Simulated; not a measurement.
**Run report: Ge2Sb2Pb, geometry relaxation (part 1 of 2)**

The run: geometry relaxation of Ge2Sb2Pb (P6₃/mmc, 10 atoms in the cell). Method and program: DFT, r2SCAN+rVV10, plane waves, PAW, no spin polarisation.

The structure was built on a prototype by a generator; it need not be a known phase. The geometry comes from this level: PBEsol. Figures and captions count atoms from 1; the log counts them from 0 in places.

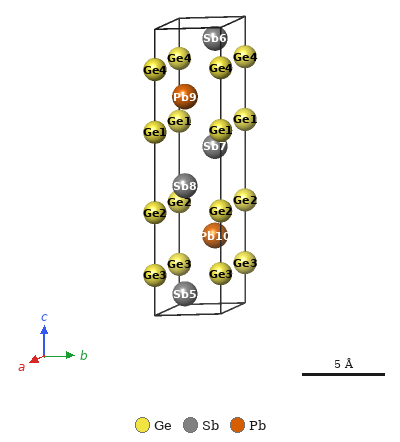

The structure as given in the input (spheres-only view of the cell of the calculation, seen slightly off an axis; atoms are numbered from 1 in the order of the input). An atom can appear more than once, as a periodic image.

The input:
```yaml
crystal:
  lattice:
    - [4.0763198152, 2.8e-09, 0.0]
    - [-2.03815991, 3.5301965125, 0.0]
    - [0.0, 0.0, 17.8443321983]
  atoms:
    - { symbol: Ge, position: [0.0, 0.0, 0.6405048177] }
    - { symbol: Ge, position: [0.0, 0.0, 0.3594951823] }
    - { symbol: Ge, position: [0.0, 0.0, 0.1405048177] }
    - { symbol: Ge, position: [0.0, 0.0, 0.8594951823] }
    - { symbol: Sb, position: [0.6666666667, 0.3333333333, 0.0613082745] }
    - { symbol: Sb, position: [0.3333333333, 0.6666666667, 0.9386917255] }
    - { symbol: Sb, position: [0.3333333333, 0.6666666667, 0.5613082745] }
    - { symbol: Sb, position: [0.6666666667, 0.3333333333, 0.4386917255] }
    - { symbol: Pb, position: [0.6666666667, 0.3333333333, 0.75] }
    - { symbol: Pb, position: [0.3333333333, 0.6666666667, 0.25] }
kpoints:
  mp_grid: { grid: [6, 6, 2] }
hamiltonian:
  xc: r2scan
  dispersion: rvv10
scf:
  occupations: { method: fermi_dirac, width: 0.03 }
relax:
  f_tol: 0.01
  cell: {}
  max_steps: 120
```

Machine: 4 threads of Arm Neoverse V1, 24 GiB of memory available, shared host.

Command:
```bash
dft run input.yaml --threads 4 --pin off --max-ram 4608MiB --backend cpu --events-out ev --progress --plain --runs-dir out
```

What the program printed:
```
Engine: dft, aarch64-unknown-linux-gnu
Pseudopotentials: kind: paw
Pseudopotential: Ge, paw, valence charge 14, recommended cutoff 500 eV (meta_gga), Ge.paw
Pseudopotential: Sb, paw, valence charge 15, recommended cutoff 500 eV (meta_gga), Sb.paw
Pseudopotential: Pb, paw, valence charge 14, recommended cutoff 500 eV (meta_gga), Pb.paw
Functional definition: r2SCAN+rVV10
  parameter k0 = 0.174
  parameter k1 = 0.065
  parameter a1 = 4.9479
  exchange = r2scan_x(k0 = k0, k1 = k1, a1 = a1)
  correlation = r2scan_c + rvv10(11.95, 0.0093)
Crystal: 10 atoms, lattice volume = 256.784 Å³
Basis set: ecut = 500 eV, 6515 PW (Γ), exchange–correlation on 144×144×600 points (64 copies of the dense FFT grid, shifted against one another)
Bands: 87, of which v1, the nominal top of the filled ones, is band 72 counted from 1 (71 counted from 0)
Symmetry: 24 space group operations
Space group: P63/mmc (ITA 194), of the structure as read, at distance tolerance 6.4e-5 Å
k-points: 14 of 72
Non-local potential: Ge, projectors of the file, l = 0: 2, l = 1: 2, l = 2: 3, l = 3: 1
Non-local potential: Sb, projectors of the file, l = 0: 2, l = 1: 2, l = 2: 2, l = 3: 2
Non-local potential: Pb, projectors of the file, l = 0: 2, l = 1: 2, l = 2: 2, l = 3: 2
PAW form: soft (Blöchl's): semilocal exchange-correlation on the pseudo side does not see the compensation charge
rVV10 density: all electrons in the spheres
PAW frozen core: Ge, regenerated for the run's functional (the file was generated under x = pbe(κ = 0.804, μ = 0.2195149727645171), c = pbe(β = 0.06672455060314922))
PAW frozen core: Sb, regenerated for the run's functional (the file was generated under x = pbe(κ = 0.804, μ = 0.2195149727645171), c = pbe(β = 0.06672455060314922))
PAW frozen core: Pb, regenerated for the run's functional (the file was generated under x = pbe(κ = 0.804, μ = 0.2195149727645171), c = pbe(β = 0.06672455060314922))
PAW one-centre angular grid: Ge, 590 points (default); XC on 160 Gauss nodes
PAW one-centre angular grid: Sb, 590 points (default); XC on 160 Gauss nodes
PAW one-centre angular grid: Pb, 590 points (default); XC on 160 Gauss nodes
Initial density: superposition of atomic densities (neutral atoms: chi_scale 0, normalization atom), corrected by the library's trained network
Initial wavefunctions: pseudopotential atomic-orbital guess
Functional: x = r2scan, c = r2scan + rvv10(b = 11.95, C = 0.0093); τ floored in thin density (d = 2e-4 eV/Å³)
SCF iter   1: F=—  HF=-67029.162236 eV  |F-HF|=—  |Δ(HF+E_count)|=         —  Δρ=6.40e-3  dr2=6.25e-2  dr2_τ=8.43e-3  ethr=1.77e-3  ⟨swp⟩=6.4  Hψ=4724  notcnv=0  defer=10
preconditioner: auto → Kerker (q_TF=auto, 2.478 Å⁻¹)  [metal: Δε(μ)=0.070 eV  Ē_g=12.541 eV  σ=0.030 eV  W_gap=0.47  n_scr=68 (ndim 8)  ℏωp=18.5 eV  f_vac=0.000  D(μ)=2.70/eV (n_scr^D=6)]
SCF iter   2: F=—  HF=-67029.232111 eV  |F-HF|=—  |Δ(HF+E_count)|=   6.99e-2  Δρ=2.86e-3  dr2=1.50e-2  dr2_τ=2.34e-4  ethr=4.34e-5  ⟨swp⟩=2.2  Hψ=2254  notcnv=0  defer=106
SCF iter   3: F=—  HF=-67029.231909 eV  |F-HF|=—  |Δ(HF+E_count)|=   2.02e-4  Δρ=1.49e-3  dr2=4.86e-3  dr2_τ=7.49e-5  ethr=1.04e-5  ⟨swp⟩=2.1  Hψ=1842  notcnv=0  defer=106
SCF iter   4: F=—  HF=-67029.231758 eV  |F-HF|=—  |Δ(HF+E_count)|=   1.51e-4  Δρ=2.91e-4  dr2=5.23e-4  dr2_τ=3.68e-6  ethr=3.38e-6  ⟨swp⟩=2.0  Hψ=1362  notcnv=0  defer=106
SCF iter   5: F=—  HF=-67029.231796 eV  |F-HF|=—  |Δ(HF+E_count)|=   3.76e-5  Δρ=9.73e-5  dr2=7.88e-5  dr2_τ=4.03e-7  ethr=3.63e-7  ⟨swp⟩=2.0  Hψ=1371  notcnv=0  defer=106
SCF iter   6: F=—  HF=-67029.231916 eV  |F-HF|=—  |Δ(HF+E_count)|=   1.20e-4  Δρ=3.72e-5  dr2=1.01e-5  dr2_τ=9.65e-8  ethr=5.47e-8  ⟨swp⟩=2.0  Hψ=2118  notcnv=0  defer=106
SCF iter   7: F=—  HF=-67029.231915 eV  |F-HF|=—  |Δ(HF+E_count)|=   1.26e-6  Δρ=1.72e-5  dr2=1.07e-6  dr2_τ=9.74e-9  ethr=7.02e-9  ⟨swp⟩=3.0  Hψ=2118  notcnv=0  defer=106
SCF iter   8: F=—  HF=-67029.231915 eV  |F-HF|=—  |Δ(HF+E_count)|=   6.45e-8  Δρ=5.60e-6  dr2=1.44e-7  dr2_τ=1.65e-9  ethr=7.40e-10  ⟨swp⟩=2.0  Hψ=1558  notcnv=0  defer=106
SCF iter   9: F=-67029.231915 eV  HF=-67029.231915 eV  |F-HF|=1.99e-9  |Δ(HF+E_count)|=   1.76e-9  Δρ=1.45e-6  dr2=1.09e-8  dr2_τ=1.48e-10  ethr=6.94e-11  ⟨swp⟩=4.0  Hψ=3593  notcnv=0
SCF 1 converged in 9 iterations: F = -67029.231915 eV  dr2 = 1.09e-8
  greatest PAW one-centre occupation: 0.998 electrons in one spin orbital (limit 2), on the Ge atom at site 1 (counted from 0), in its partial waves of l = 2
relax step   1: F+E_penalty+E_count = -67029.23191464 eV  Δ(F+E_penalty+E_count) = +0.000e0 eV  max|allowed force component| = 1.387e-1 eV/Å  Δτ_max = 0.0000 Å  P = +0.568 GPa  Ω = 256.784 Å³  (9 SCF iters, dr2 threshold 1.00e-7 eV, accepted)
Crystal: 10 atoms, lattice volume = 264.638 Å³
Basis set: ecut = 500 eV, 6757 PW (Γ), exchange–correlation on 144×144×600 points (64 copies of the dense FFT grid, shifted against one another)
rVV10 density: all electrons in the spheres
Initial density: handed on by an earlier stage of this run
Initial wavefunctions: those handed on with the density
iter 1 solved again at ethr=3.25e-5 eV; its pass at ethr=3.10e-3 eV (dr2=4.68e-2 eV) is discarded
SCF iter   1: F=—  HF=-67028.756382 eV  |F-HF|=—  |Δ(HF+E_count)|=         —  Δρ=2.75e-3  dr2=4.75e-2  dr2_τ=3.53e-1  ethr=3.25e-5  ⟨swp⟩=3.2  Hψ=5822  notcnv=0
preconditioner: auto → Kerker (q_TF=auto, 2.465 Å⁻¹)  [metal: Δε(μ)=0.066 eV  Ē_g=12.391 eV  σ=0.030 eV  W_gap=0.43  n_scr=68 (ndim 8)  ℏωp=18.3 eV  f_vac=0.002  D(μ)=2.74/eV (n_scr^D=6)]
SCF iter   2: F=—  HF=-67029.233519 eV  |F-HF|=—  |Δ(HF+E_count)|=   4.77e-1  Δρ=1.89e-3  dr2=5.66e-3  dr2_τ=3.18e-4  ethr=3.25e-5  ⟨swp⟩=3.1  Hψ=2672  notcnv=0
SCF iter   3: F=—  HF=-67029.234879 eV  |F-HF|=—  |Δ(HF+E_count)|=   1.36e-3  Δρ=1.16e-3  dr2=2.61e-3  dr2_τ=3.12e-5  ethr=3.93e-6  ⟨swp⟩=1.2  Hψ=1221  notcnv=0
SCF iter   4: F=—  HF=-67029.235587 eV  |F-HF|=—  |Δ(HF+E_count)|=   7.08e-4  Δρ=3.51e-4  dr2=3.59e-4  dr2_τ=3.70e-6  ethr=1.81e-6  ⟨swp⟩=2.0  Hψ=1412  notcnv=0
SCF iter   5: F=—  HF=-67029.235778 eV  |F-HF|=—  |Δ(HF+E_count)|=   1.91e-4  Δρ=8.32e-5  dr2=9.52e-5  dr2_τ=4.58e-7  ethr=2.49e-7  ⟨swp⟩=2.0  Hψ=1944  notcnv=0
SCF iter   6: F=—  HF=-67029.235771 eV  |F-HF|=—  |Δ(HF+E_count)|=   6.20e-6  Δρ=6.89e-5  dr2=4.42e-5  dr2_τ=2.67e-7  ethr=6.61e-8  ⟨swp⟩=2.0  Hψ=1946  notcnv=0
SCF iter   7: F=—  HF=-67029.235767 eV  |F-HF|=—  |Δ(HF+E_count)|=   4.53e-6  Δρ=2.89e-5  dr2=7.37e-6  dr2_τ=4.09e-8  ethr=3.07e-8  ⟨swp⟩=2.0  Hψ=1287  notcnv=0
SCF iter   8: F=-67029.235766 eV  HF=-67029.235767 eV  |F-HF|=4.60e-7  |Δ(HF+E_count)|=   3.27e-7  Δρ=9.09e-6  dr2=7.12e-7  dr2_τ=4.21e-9  ethr=6.94e-10  ⟨swp⟩=3.4  Hψ=4656  notcnv=0
SCF 2 converged in 8 iterations: F = -67029.235766 eV  dr2 = 7.12e-7
relax step   2: F+E_penalty+E_count = -67029.23576606 eV  Δ(F+E_penalty+E_count) = -3.851e-3 eV  max|allowed force component| = 9.932e-2 eV/Å  Δτ_max = 0.0719 Å  P = -0.619 GPa  Ω = 264.638 Å³  energy of the carried Pulay correction = -1.089e-3 eV  (8 SCF iters, dr2 threshold 1.00e-6 eV, accepted)
Crystal: 10 atoms, lattice volume = 259.913 Å³
Basis set: ecut = 500 eV, 6649 PW (Γ), exchange–correlation on 144×144×600 points (64 copies of the dense FFT grid, shifted against one another)
rVV10 density: all electrons in the spheres
iter 1 solved again at ethr=2.31e-5 eV; its pass at ethr=3.10e-3 eV (dr2=3.32e-2 eV) is discarded
SCF iter   1: F=—  HF=-67029.157022 eV  |F-HF|=—  |Δ(HF+E_count)|=         —  Δρ=2.41e-3  dr2=3.37e-2  dr2_τ=6.96e-2  ethr=2.31e-5  ⟨swp⟩=3.1  Hψ=5472  notcnv=0
preconditioner: auto → Kerker (q_TF=auto, 2.473 Å⁻¹)  [metal: Δε(μ)=0.045 eV  Ē_g=12.480 eV  σ=0.030 eV  W_gap=0.34  n_scr=68 (ndim 8)  ℏωp=18.4 eV  f_vac=0.000  D(μ)=3.22/eV (n_scr^D=8)]
SCF iter   2: F=—  HF=-67029.247063 eV  |F-HF|=—  |Δ(HF+E_count)|=   9.00e-2  Δρ=1.53e-3  dr2=1.85e-2  dr2_τ=5.13e-5  ethr=2.31e-5  ⟨swp⟩=2.4  Hψ=1770  notcnv=0
SCF iter   3: F=—  HF=-67029.245735 eV  |F-HF|=—  |Δ(HF+E_count)|=   1.33e-3  Δρ=3.46e-4  dr2=2.00e-3  dr2_τ=6.12e-5  ethr=1.29e-5  ⟨swp⟩=2.1  Hψ=1430  notcnv=0
SCF iter   4: F=—  HF=-67029.245607 eV  |F-HF|=—  |Δ(HF+E_count)|=   1.29e-4  Δρ=2.69e-4  dr2=1.87e-4  dr2_τ=1.78e-6  ethr=1.39e-6  ⟨swp⟩=2.0  Hψ=1950  notcnv=0
SCF iter   5: F=—  HF=-67029.245739 eV  |F-HF|=—  |Δ(HF+E_count)|=   1.33e-4  Δρ=1.29e-4  dr2=7.07e-5  dr2_τ=4.42e-7  ethr=1.30e-7  ⟨swp⟩=2.0  Hψ=1904  notcnv=0
SCF iter   6: F=—  HF=-67029.245742 eV  |F-HF|=—  |Δ(HF+E_count)|=   3.11e-6  Δρ=3.93e-5  dr2=9.89e-6  dr2_τ=1.41e-7  ethr=4.91e-8  ⟨swp⟩=2.0  Hψ=1944  notcnv=0
SCF iter   7: F=—  HF=-67029.245743 eV  |F-HF|=—  |Δ(HF+E_count)|=   1.98e-7  Δρ=1.38e-5  dr2=1.05e-6  dr2_τ=8.35e-9  ethr=6.87e-9  ⟨swp⟩=2.4  Hψ=1730  notcnv=0
SCF iter   8: F=-67029.245743 eV  HF=-67029.245743 eV  |F-HF|=5.45e-8  |Δ(HF+E_count)|=   4.86e-9  Δρ=5.73e-6  dr2=1.30e-7  dr2_τ=1.29e-9  ethr=6.94e-10  ⟨swp⟩=4.4  Hψ=3619  notcnv=0
SCF 3 converged in 8 iterations: F = -67029.245743 eV  dr2 = 1.30e-7
  greatest PAW one-centre occupation: 0.998 electrons in one spin orbital (limit 2), on the Ge atom at site 3 (counted from 0), in its partial waves of l = 2
relax step   3: F+E_penalty+E_count = -67029.24574262 eV  Δ(F+E_penalty+E_count) = -9.977e-3 eV  max|allowed force component| = 1.454e-1 eV/Å  Δτ_max = 0.0412 Å  P = +0.582 GPa  Ω = 259.913 Å³  energy of the carried Pulay correction = -4.377e-4 eV  (8 SCF iters, dr2 threshold 1.00e-6 eV, accepted)
Crystal: 10 atoms, lattice volume = 261.461 Å³
Basis set: ecut = 500 eV, 6637 PW (Γ), exchange–correlation on 144×144×600 points (64 copies of the dense FFT grid, shifted against one another)
rVV10 density: all electrons in the spheres
iter 1 solved again at ethr=2.36e-6 eV; its pass at ethr=3.10e-3 eV (dr2=3.40e-3 eV) is discarded
SCF iter   1: F=—  HF=-67029.235268 eV  |F-HF|=—  |Δ(HF+E_count)|=         —  Δρ=1.03e-3  dr2=3.16e-3  dr2_τ=1.74e-2  ethr=2.36e-6  ⟨swp⟩=2.7  Hψ=5315  notcnv=0
preconditioner: auto → Kerker (q_TF=auto, 2.470 Å⁻¹)  [metal: Δε(μ)=0.055 eV  Ē_g=12.460 eV  σ=0.030 eV  W_gap=0.43  n_scr=68 (ndim 8)  ℏωp=18.4 eV  f_vac=0.000  D(μ)=3.35/eV (n_scr^D=8)]
SCF iter   2: F=—  HF=-67029.256195 eV  |F-HF|=—  |Δ(HF+E_count)|=   2.09e-2  Δρ=7.36e-4  dr2=2.16e-3  dr2_τ=1.32e-5  ethr=2.20e-6  ⟨swp⟩=2.9  Hψ=2646  notcnv=0
SCF iter   3: F=—  HF=-67029.256132 eV  |F-HF|=—  |Δ(HF+E_count)|=   6.25e-5  Δρ=2.07e-4  dr2=3.36e-4  dr2_τ=6.90e-6  ethr=1.50e-6  ⟨swp⟩=1.4  Hψ=1224  notcnv=0
SCF iter   4: F=—  HF=-67029.256229 eV  |F-HF|=—  |Δ(HF+E_count)|=   9.67e-5  Δρ=7.92e-5  dr2=1.53e-5  dr2_τ=1.95e-7  ethr=2.33e-7  ⟨swp⟩=2.0  Hψ=1432  notcnv=0
SCF iter   5: F=—  HF=-67029.256233 eV  |F-HF|=—  |Δ(HF+E_count)|=   4.04e-6  Δρ=3.73e-5  dr2=4.03e-6  dr2_τ=5.06e-8  ethr=1.07e-8  ⟨swp⟩=2.0  Hψ=1944  notcnv=0
SCF iter   6: F=-67029.256231 eV  HF=-67029.256231 eV  |F-HF|=2.16e-7  |Δ(HF+E_count)|=   1.96e-6  Δρ=1.74e-5  dr2=9.77e-7  dr2_τ=2.04e-8  ethr=6.94e-10  ⟨swp⟩=3.0  Hψ=4433  notcnv=0
SCF 4 converged in 6 iterations: F = -67029.256231 eV  dr2 = 9.77e-7
relax step   4: F+E_penalty+E_count = -67029.25623087 eV  Δ(F+E_penalty+E_count) = -1.049e-2 eV  max|allowed force component| = 1.466e-2 eV/Å  Δτ_max = 0.0158 Å  P = -0.084 GPa  Ω = 261.461 Å³  energy of the carried Pulay correction = -6.523e-4 eV  (6 SCF iters, dr2 threshold 1.00e-6 eV, accepted)
Crystal: 10 atoms, lattice volume = 261.054 Å³
rVV10 density: all electrons in the spheres
iter 1 solved again at ethr=5.64e-8 eV; its pass at ethr=3.10e-3 eV (dr2=8.12e-5 eV) is discarded
SCF iter   1: F=—  HF=-67029.255733 eV  |F-HF|=—  |Δ(HF+E_count)|=         —  Δρ=1.12e-4  dr2=6.35e-5  dr2_τ=3.52e-4  ethr=5.64e-8  ⟨swp⟩=3.1  Hψ=5613  notcnv=0
preconditioner: auto → Kerker (q_TF=auto, 2.471 Å⁻¹)  [metal: Δε(μ)=0.036 eV  Ē_g=12.462 eV  σ=0.030 eV  W_gap=0.29  n_scr=68 (ndim 8)  ℏωp=18.4 eV  f_vac=0.000  D(μ)=3.56/eV (n_scr^D=8)]
SCF iter   2: F=—  HF=-67029.256551 eV  |F-HF|=—  |Δ(HF+E_count)|=   8.19e-4  Δρ=8.28e-5  dr2=3.03e-5  dr2_τ=3.01e-7  ethr=4.41e-8  ⟨swp⟩=2.8  Hψ=2145  notcnv=0
SCF iter   3: F=—  HF=-67029.256552 eV  |F-HF|=—  |Δ(HF+E_count)|=   3.82e-7  Δρ=3.63e-5  dr2=7.74e-6  dr2_τ=7.90e-8  ethr=2.10e-8  ⟨swp⟩=2.0  Hψ=1413  notcnv=0
SCF iter   4: F=—  HF=-67029.256552 eV  |F-HF|=—  |Δ(HF+E_count)|=   4.69e-7  Δρ=1.24e-5  dr2=5.77e-7  dr2_τ=5.16e-9  ethr=5.38e-9  ⟨swp⟩=2.9  Hψ=1954  notcnv=0
SCF iter   5: F=—  HF=-67029.256553 eV  |F-HF|=—  |Δ(HF+E_count)|=   1.66e-7  Δρ=7.19e-6  dr2=1.61e-7  dr2_τ=1.43e-9  ethr=4.01e-10  ⟨swp⟩=2.0  Hψ=1944  notcnv=0
SCF iter   6: F=-67029.256552 eV  HF=-67029.256552 eV  |F-HF|=5.09e-10  |Δ(HF+E_count)|=   2.11e-9  Δρ=3.23e-6  dr2=3.54e-8  dr2_τ=4.63e-10  ethr=6.41e-11  ⟨swp⟩=4.6  Hψ=3746  notcnv=0
SCF 5 converged in 6 iterations: F = -67029.256552 eV  dr2 = 3.54e-8
relax step   5: F+E_penalty+E_count = -67029.25655250 eV  Δ(F+E_penalty+E_count) = -3.216e-4 eV  max|allowed force component| = 6.839e-3 eV/Å  Δτ_max = 0.0005 Å  P = -0.003 GPa  Ω = 261.054 Å³  energy of the carried Pulay correction = -5.960e-4 eV  (6 SCF iters, dr2 threshold 9.23e-8 eV, accepted)
Crystal: 10 atoms, lattice volume = 261.029 Å³
rVV10 density: all electrons in the spheres
iter 1 solved again at ethr=5.68e-9 eV; its pass at ethr=3.10e-3 eV (dr2=8.18e-6 eV) is discarded
SCF iter   1: F=—  HF=-67029.256553 eV  |F-HF|=—  |Δ(HF+E_count)|=         —  Δρ=3.60e-5  dr2=6.38e-6  dr2_τ=2.83e-5  ethr=5.68e-9  ⟨swp⟩=3.0  Hψ=5086  notcnv=0
preconditioner: auto → Kerker (q_TF=auto, 2.471 Å⁻¹)  [metal: Δε(μ)=0.039 eV  Ē_g=12.461 eV  σ=0.030 eV  W_gap=0.31  n_scr=68 (ndim 8)  ℏωp=18.4 eV  f_vac=0.000  D(μ)=3.52/eV (n_scr^D=8)]
SCF iter   2: F=—  HF=-67029.256618 eV  |F-HF|=—  |Δ(HF+E_count)|=   6.51e-5  Δρ=2.75e-5  dr2=4.12e-6  dr2_τ=2.24e-8  ethr=4.43e-9  ⟨swp⟩=2.6  Hψ=2176  notcnv=0
SCF iter   3: F=—  HF=-67029.256618 eV  |F-HF|=—  |Δ(HF+E_count)|=   1.20e-7  Δρ=1.35e-5  dr2=1.25e-6  dr2_τ=7.37e-9  ethr=2.86e-9  ⟨swp⟩=1.8  Hψ=1265  notcnv=0
SCF iter   4: F=—  HF=-67029.256618 eV  |F-HF|=—  |Δ(HF+E_count)|=   6.76e-8  Δρ=3.09e-6  dr2=3.66e-8  dr2_τ=2.77e-10  ethr=8.65e-10  ⟨swp⟩=2.0  Hψ=1477  notcnv=0
SCF iter   5: F=-67029.256618 eV  HF=-67029.256618 eV  |F-HF|=2.91e-10  |Δ(HF+E_count)|=   1.76e-8  Δρ=9.57e-7  dr2=3.56e-9  dr2_τ=7.62e-11  ethr=5.41e-12  ⟨swp⟩=5.0  Hψ=4143  notcnv=0
SCF 6 converged in 5 iterations: F = -67029.256618 eV  dr2 = 3.56e-9
```

Timing: the r2SCAN+rVV10 relaxation behind this (10 atoms in its input) took 92 s (wall time) on 4 threads of Arm Neoverse V1. The machine was shared with other jobs. The program was a development build.
